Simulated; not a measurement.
# Run report: C2H5Si, geometry relaxation (part 1 of 2)

The run: geometry relaxation of C2H5Si, multiplicity 2. Method and program: PBE0/def2-SVP, UKS.

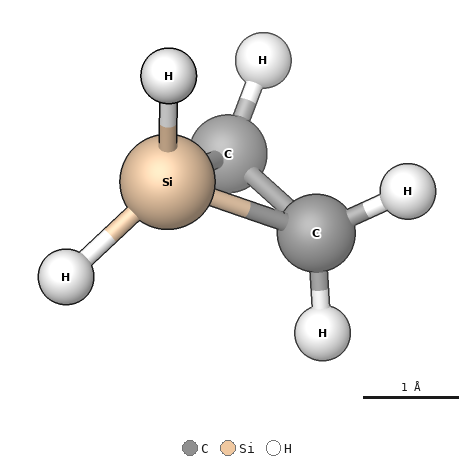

*The starting structure (ball-and-stick view, seen at a tilt).*

Bond lengths as drawn: C–C 1.53 Å, C–H 1.08 to 1.09 Å, C–Si 1.85 Å and H–Si 1.47 to 1.48 Å.

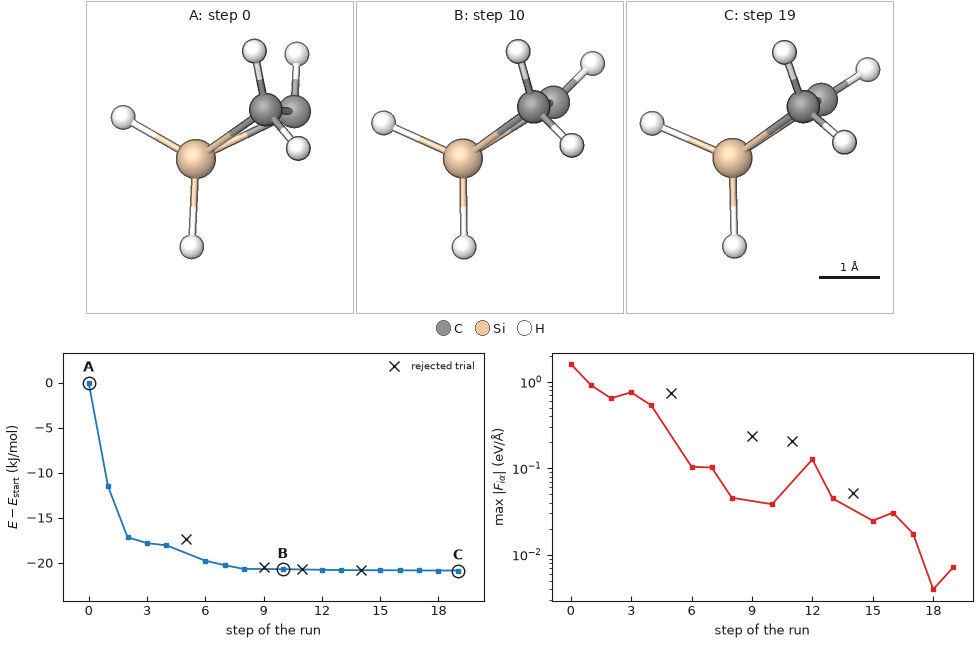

*Frames of the relaxation (ball-and-stick view, seen at a tilt) above the curves, on which the letters mark them (the first geometry is step 0 here and step 1 in the log).*

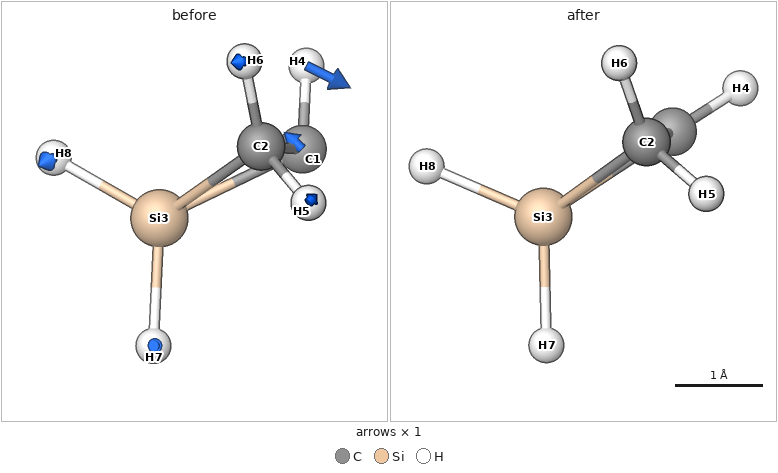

*Before (left) and after (right) the relaxation, at one scale (ball-and-stick view, seen at a tilt). The blue arrows give the displacements, at true length.*

Over 19 geometry steps the energy falls by 20.9 kJ/mol. The largest force component goes from 1.6 to 0.0071 eV/Å. The line search rejected the trial steps at points 5, 9, 11, 14 (counted from 0) and went back. H4 moves most after the best rigid fit: 0.59 Å. By element the largest moves are H 0.59 Å, C 0.30 Å, Si 0.06 Å. Among the contacts that change: C1–Si3 1.855 → 1.807 Å, C1–C2 1.532 → 1.490 Å, C2–Si3 1.853 → 1.882 Å, C2–H5 1.086 → 1.104 Å. Among the angles that change: Si3–C1–H4 119.3° → 157.2°, C2–C1–H4 115.4° → 133.9°, Si3–C2–H5 116.3° → 119.9°. (Atoms are counted from 1 in the order of the input.)

The input that produced these results follows, with the program's output.

The input:
```yaml
crystal:
  periodic: [false, false, false]
  atoms:
    - {symbol: C, position_ang: [-0.442600, 0.373500, -0.689900]}
    - {symbol: C, position_ang: [0.930400, 0.305100, -0.014300]}
    - {symbol: Si, position_ang: [-0.417500, -0.575100, 0.903900]}
    - {symbol: H, position_ang: [-0.899600, 1.356600, -0.714500]}
    - {symbol: H, position_ang: [1.659300, -0.322300, -0.518200]}
    - {symbol: H, position_ang: [1.345700, 1.248900, 0.324100]}
    - {symbol: H, position_ang: [-0.452800, -2.048100, 0.838700]}
    - {symbol: H, position_ang: [-1.023900, 0.031800, 2.107300]}
basis:
  gaussian:
    orbitals: def2-SVP
magnetization:
  spin_polarized: true
  initial_magnetization: 1
hamiltonian:
  xc: pbe0
relax: {}
```

Launched with:
```bash
dft run job.yaml --threads 1 --pin off --max-ram 3480MiB --events-out events.jsonl --progress --plain --runs-dir runs
```

Log:
```
The last accepted step is kept in runs//last_step.txt (removed where the run ends without a failure and the disk answers)
Functional definition: PBE0
  name "PBE0"
  parameter a = 0.25
  parameter kappa = 0.804
  parameter beta = 0.06672455060314922
  exchange = (1 - a)*pbe_x(kappa = kappa, mu = beta*pi^2/3) + a*exact_x
  correlation = pbe_c(beta = beta)
776 factors; integrals over basis functions are off by at most 4.3e-4 eV
mean field evaluation 1: about -10014.5552 eV, gradient 3.0e1 eV
mean field evaluation 2: about -10008.8270 eV, gradient 4.3e1 eV
mean field evaluation 4: about -10019.7148 eV, gradient 2.1e0 eV
mean field evaluation 8: about -10019.7477 eV, gradient 2.1e-1 eV
mean field evaluation 16: about -10019.7485 eV, gradient 2.7e-4 eV
mean field -10019.74851837 eV, -368.2189664206 hartree, gradient 4.4e-5 eV, S^2 0.754858; 0 other end points of the search recorded, 0 dependent functions left out
the calculation of the forces begins
reference -10019.74854189 eV, -368.2189672848 hartree; 16, 15 occupied and 55, 56 virtual orbitals, 776 factors
relax step   1: F+E_penalty+E_count = -10019.74851837 eV  Δ(F+E_penalty+E_count) = +0.000e0 eV  max|allowed force component| = 1.621e0 eV/Å  Δτ_max = 0.0000 Å  (31 SCF iters, accepted)
these checks for a lower state are left out or cut short: starts, cluster_reference, orbital_swaps, neighbouring_geometries, increment
776 factors; integrals over basis functions are off by at most 4.4e-4 eV
mean field -10019.86797959 eV, -368.2233565394 hartree, gradient 1.7e-5 eV, S^2 0.755222; 0 other end points of the search recorded, 0 dependent functions left out
[... from here on the field's lines of each further geometry are left out, up to the last ...]
relax step   2: F+E_penalty+E_count = -10019.86797959 eV  Δ(F+E_penalty+E_count) = -1.195e-1 eV  max|allowed force component| = 9.206e-1 eV/Å  Δτ_max = 0.0788 Å  (31 SCF iters, accepted)
relax step   3: F+E_penalty+E_count = -10019.92628342 eV  Δ(F+E_penalty+E_count) = -5.830e-2 eV  max|allowed force component| = 6.453e-1 eV/Å  Δτ_max = 0.0964 Å  (31 SCF iters, accepted)
relax step   4: F+E_penalty+E_count = -10019.93319598 eV  Δ(F+E_penalty+E_count) = -6.913e-3 eV  max|allowed force component| = 7.564e-1 eV/Å  Δτ_max = 0.0883 Å  (32 SCF iters, accepted)
relax step   5: F+E_penalty+E_count = -10019.93560365 eV  Δ(F+E_penalty+E_count) = -2.408e-3 eV  max|allowed force component| = 5.355e-1 eV/Å  Δτ_max = 0.1722 Å  (32 SCF iters, accepted)
relax step   6: F+E_penalty+E_count = -10019.92814779 eV  Δ(F+E_penalty+E_count) = +7.456e-3 eV  max|allowed force component| = 7.394e-1 eV/Å  Δτ_max = 0.1998 Å  (32 SCF iters, rejected (line search))
relax step   7: F+E_penalty+E_count = -10019.95334090 eV  Δ(F+E_penalty+E_count) = -1.774e-2 eV  max|allowed force component| = 1.040e-1 eV/Å  Δτ_max = 0.0999 Å  (30 SCF iters, accepted)
relax step   8: F+E_penalty+E_count = -10019.95852089 eV  Δ(F+E_penalty+E_count) = -5.180e-3 eV  max|allowed force component| = 1.020e-1 eV/Å  Δτ_max = 0.0552 Å  (31 SCF iters, accepted)
relax step   9: F+E_penalty+E_count = -10019.96282772 eV  Δ(F+E_penalty+E_count) = -4.307e-3 eV  max|allowed force component| = 4.552e-2 eV/Å  Δτ_max = 0.1053 Å  (31 SCF iters, accepted)
relax step  10: F+E_penalty+E_count = -10019.96062039 eV  Δ(F+E_penalty+E_count) = +2.207e-3 eV  max|allowed force component| = 2.336e-1 eV/Å  Δτ_max = 0.0174 Å  (27 SCF iters, rejected (line search))
relax step  11: F+E_penalty+E_count = -10019.96310301 eV  Δ(F+E_penalty+E_count) = -2.753e-4 eV  max|allowed force component| = 3.828e-2 eV/Å  Δτ_max = 0.0087 Å  (26 SCF iters, accepted)
relax step  12: F+E_penalty+E_count = -10019.96300931 eV  Δ(F+E_penalty+E_count) = +9.370e-5 eV  max|allowed force component| = 2.058e-1 eV/Å  Δτ_max = 0.0975 Å  (31 SCF iters, rejected (line search))
relax step  13: F+E_penalty+E_count = -10019.96376928 eV  Δ(F+E_penalty+E_count) = -6.663e-4 eV  max|allowed force component| = 1.265e-1 eV/Å  Δτ_max = 0.0487 Å  (27 SCF iters, accepted)
relax step  14: F+E_penalty+E_count = -10019.96412555 eV  Δ(F+E_penalty+E_count) = -3.563e-4 eV  max|allowed force component| = 4.473e-2 eV/Å  Δτ_max = 0.0227 Å  (29 SCF iters, accepted)
relax step  15: F+E_penalty+E_count = -10019.96391883 eV  Δ(F+E_penalty+E_count) = +2.067e-4 eV  max|allowed force component| = 5.227e-2 eV/Å  Δτ_max = 0.0209 Å  (28 SCF iters, rejected (line search))
relax step  16: F+E_penalty+E_count = -10019.96431840 eV  Δ(F+E_penalty+E_count) = -1.928e-4 eV  max|allowed force component| = 2.469e-2 eV/Å  Δτ_max = 0.0096 Å  (27 SCF iters, accepted)
relax step  17: F+E_penalty+E_count = -10019.96433462 eV  Δ(F+E_penalty+E_count) = -1.622e-5 eV  max|allowed force component| = 3.058e-2 eV/Å  Δτ_max = 0.0227 Å  (28 SCF iters, accepted)
relax step  18: F+E_penalty+E_count = -10019.96455710 eV  Δ(F+E_penalty+E_count) = -2.225e-4 eV  max|allowed force component| = 1.751e-2 eV/Å  Δτ_max = 0.0139 Å  (26 SCF iters, accepted)
relax step  19: F+E_penalty+E_count = -10019.96460648 eV  Δ(F+E_penalty+E_count) = -4.939e-5 eV  max|allowed force component| = 3.960e-3 eV/Å  Δτ_max = 0.0092 Å  (27 SCF iters, accepted)
the calculation of the forces begins
reference -10019.96464162 eV, -368.2269088036 hartree; 16, 15 occupied and 55, 56 virtual orbitals, 776 factors
relax step  20: F+E_penalty+E_count = -10019.96461715 eV  Δ(F+E_penalty+E_count) = -1.066e-5 eV  max|allowed force component| = 7.147e-3 eV/Å  Δτ_max = 0.0103 Å  (26 SCF iters, accepted)
776 factors; integrals over basis functions are off by at most 4.1e-4 eV
mean field -10019.96461715 eV, -368.2269079042 hartree, gradient 2.4e-5 eV, S^2 0.756125; 1 other end points of the search recorded, 0 dependent functions left out
the calculation of the forces begins
reference -10019.96464162 eV, -368.2269088036 hartree; 16, 15 occupied and 55, 56 virtual orbitals, 776 factors
Total energy: -10019.96464162 eV, -368.2269088036 hartree
Atom 0 at    -0.473444     0.560187    -0.452911 Å, force    -0.007147     0.005159    -0.005108 eV/Å
Atom 1 at     0.920962     0.351800     0.029138 Å, force     0.002183    -0.002709     0.001540 eV/Å
Atom 2 at    -0.433922    -0.565062     0.959981 Å, force    -0.001476    -0.000333    -0.000634 eV/Å
Atom 3 at    -0.916111     1.154752    -1.253584 Å, force     0.003820    -0.003611     0.004827 eV/Å
Atom 4 at     1.613409    -0.206758    -0.624100 Å, force     0.001355     0.000708    -0.000216 eV/Å
Atom 5 at     1.436265     1.205450     0.502227 Å, force    -0.000215     0.000460    -0.000542 eV/Å
Atom 6 at    -0.600600    -2.030558     0.765261 Å, force     0.000635     0.000240     0.000533 eV/Å
Atom 7 at    -0.847560    -0.099410     2.311088 Å, force     0.000845     0.000086    -0.000400 eV/Å
Dipole moment:     0.045788     0.000807     0.008063 e Å
```

Trajectory as extended XYZ (Å, eV, eV/Å), 20 frames, from step=1 to step=20:
```
8
Properties=species:S:1:pos:R:3:forces:R:3 step=1 energy=-10019.74852
C    -0.4426    0.3735   -0.6899    0.7565  -0.1596   1.6206
C     0.9304    0.3051   -0.0143   -0.7645   0.3443  -0.8361
Si   -0.4175   -0.5751    0.9039   -0.4401  -0.3460  -0.5654
H    -0.8996    1.3566   -0.7145   -0.2935   0.3823  -0.5592
H     1.6593   -0.3223   -0.5182    0.4011  -0.4079  -0.0220
H     1.3457    1.2489    0.3241    0.3362   0.3543   0.0863
H    -0.4528   -2.0481    0.8387    0.0700  -0.1990   0.1420
H    -1.0239    0.0318    2.1073   -0.0657   0.0315   0.1337
8
Properties=species:S:1:pos:R:3:forces:R:3 step=2 energy=-10019.86798
C    -0.4569    0.4135   -0.6545    0.5587   0.0187   0.9206
C     0.9212    0.3171   -0.0286   -0.4213   0.3334  -0.4138
Si   -0.4353   -0.5859    0.8941   -0.2722  -0.0893  -0.2582
H    -0.9120    1.4061   -0.7746   -0.0504  -0.1626  -0.2771
H     1.6476   -0.3603   -0.4967    0.0414  -0.1015  -0.0295
H     1.3806    1.2515    0.3136    0.1588   0.0286  -0.0013
H    -0.4077   -2.0697    0.8661   -0.0053  -0.0090  -0.0082
H    -1.0385   -0.0020    2.1177   -0.0097  -0.0183   0.0674
8
Properties=species:S:1:pos:R:3:forces:R:3 step=3 energy=-10019.92628
C    -0.4430    0.4346   -0.6002   -0.2948   0.6453  -0.0737
C     0.9199    0.3467   -0.0267    0.1727  -0.0067   0.0615
Si   -0.4520   -0.5847    0.9043    0.0217  -0.0623   0.0776
H    -0.9317    1.3961   -0.8685    0.2106  -0.5604   0.0215
H     1.6232   -0.3698   -0.4930   -0.0853   0.0757   0.0458
H     1.4344    1.2643    0.3075   -0.0509  -0.1336  -0.0512
H    -0.4128   -2.0722    0.8509   -0.0040   0.0658  -0.0362
H    -1.0390   -0.0446    2.1628    0.0301  -0.0238  -0.0453
8
Properties=species:S:1:pos:R:3:forces:R:3 step=4 energy=-10019.93320
C    -0.4518    0.4745   -0.5675    0.3405  -0.7564   0.3347
C     0.9165    0.3631   -0.0118   -0.1206  -0.1777   0.0774
Si   -0.4518   -0.5774    0.9161    0.0841   0.2420  -0.1327
H    -0.9325    1.3541   -0.9462   -0.3483   0.6386  -0.3083
H     1.5899   -0.3806   -0.4709    0.0467   0.0789  -0.1092
H     1.4529    1.2633    0.3118    0.0681   0.0513   0.0544
H    -0.4168   -2.0534    0.8138   -0.0083  -0.1078  -0.0293
H    -1.0074   -0.0732    2.1917   -0.0622   0.0312   0.1130
```

The run behind this (8 atoms in its input) took 50 s on one thread of Intel Xeon Platinum 8375C (Ice Lake). The host was shared, and the program was a development build.
